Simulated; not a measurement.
```xyz
7

Cl    0.1384   -0.1427   -2.8239
H    -0.3107   -0.5669   -1.6935
C     0.0702    0.1898    0.9405
F    -0.6342   -0.7550    0.2053
H    -0.6463    0.8150    1.4743
H     0.6646    0.7941    0.2535
H     0.7180   -0.3345    1.6438
```

Geometry: PBE0-D4/def2-TZVP.

All numbers below come from RKS PBE0-D4/def2-TZVPPD.

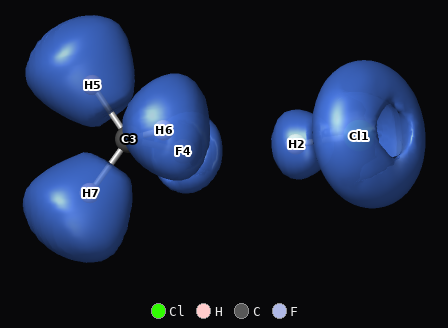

HCl···CH3F (SMILES Cl.CF). Isosurface of the ELF at 0.85 (blue), seen from one side. Only the valence region is drawn (cores and ρ < 0.01 e/Å³ removed).

What do the ELF domains correspond to?

Answer. The surface consists of four regions around hydrogen nuclei, one ring or bowl of non-bonding electrons around Cl and one region wrapped around F (its lone pairs, merged into a ring or cap).

Values along some short contacts:
F4···H2 (1.94 Å): the ELF dips to about 0.05 between them. C–F (1.39 Å): the ELF peaks at about 0.85 between the atoms; a shared but strongly polarised pair.

Time and hardware: the PBE0-D4/def2-TZVPPD run behind this (7 atoms in its input) took 1.6 s of wall time on 2 threads (processor not recorded). Launch command: `dft run in.yaml --threads 2 --pin off --events-out ev --progress --plain --max-ram 5222MiB`. The program was a development build.
